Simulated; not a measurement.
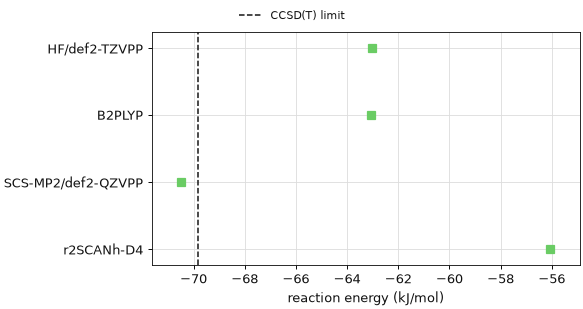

Electronic reaction energy of C₂H₇BFN (BNC(C)F) + H₂ ([H][H]) → C₂H₈BN (BNCC) + HF (F) (SMILES in brackets) at several levels (functionals in def2-TZVPP unless a basis is named), isolated molecules at PBE0-D4 triple-zeta geometries, minima by their frequencies, no zero-point or thermal terms. The line is frozen-core CCSD(T) at the basis limit (MP2 extrapolated from triple and quadruple zeta, plus CCSD(T) less MP2 in a smaller set). B2PLYP holds a correlation term that converges slowly with the basis, so part of the distance to the limit is basis error. No dispersion term is added to B2PLYP. The distance of SCS-MP2/def2-QZVPP to the limit includes basis error.

Q: Which level comes closest to the line (CCSD(T) limit), and which misses most?

A: Closest SCS-MP2/def2-QZVPP (−70.5 kJ/mol), against −69.8 kJ/mol; farthest r2SCANh-D4 (−56.1 kJ/mol).

Q: Give the values.

A:
```csv
level,kJ/mol,less CCSD(T) limit
HF/def2-TZVPP,−63.0,6.8
B2PLYP,−63.1,6.8
SCS-MP2/def2-QZVPP,−70.5,−0.6
r2SCANh-D4,−56.1,13.8
CCSD(T) limit,−69.8,0.0
```

Note: one conformer of each flexible molecule.
